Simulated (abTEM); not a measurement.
# Simulated microscope pictures of SnPd₃ along [110]

SnPd₃ (space group Pm3̄m, No. 221), a = 4.039 Å. Multislice simulation (abTEM) with 200 keV electrons focused to a probe of 21 mrad half-angle, through 23 Å of crystal along [110], averaged over 2 snapshots of vibrating atoms. The potential is that of free atoms plus the change by bonding from a PBE density from GPAW (a 450 eV cutoff and 6 × 6 × 6 k-points). The annular bright-field detector collects from 10 to 21 mrad. Columns that are equal by symmetry are averaged. Symbols in the lower left quarter mark the atom columns.

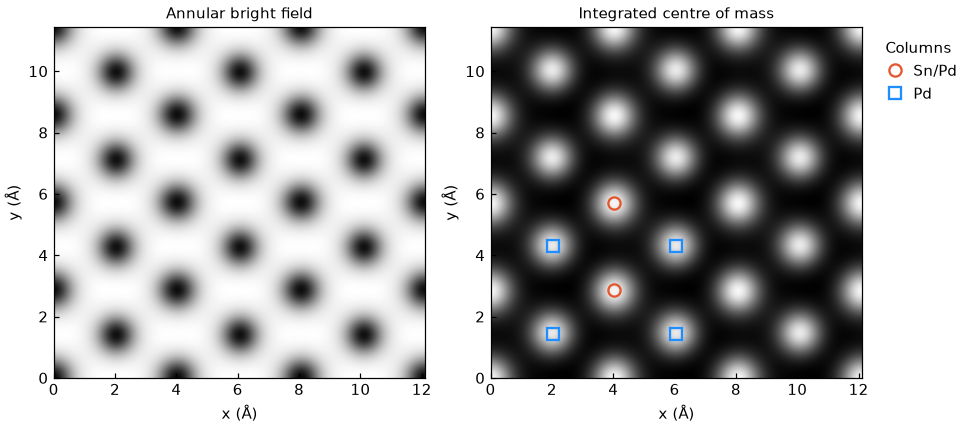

In the annular bright field atoms are dark: the Sn/Pd column lies about 53 % under the open gap and Pd about 53 %. The integrated centre-of-mass signal is built from the deflection of the beam and is bright on the atoms; here the Sn/Pd column is the brightest and Pd the faintest of the columns.

The run says nothing on whether this crystal structure is the stable one.

Run time: 22 s on 1 thread of Arm Neoverse N1, shared host (abTEM, STEM image, SnPd3).
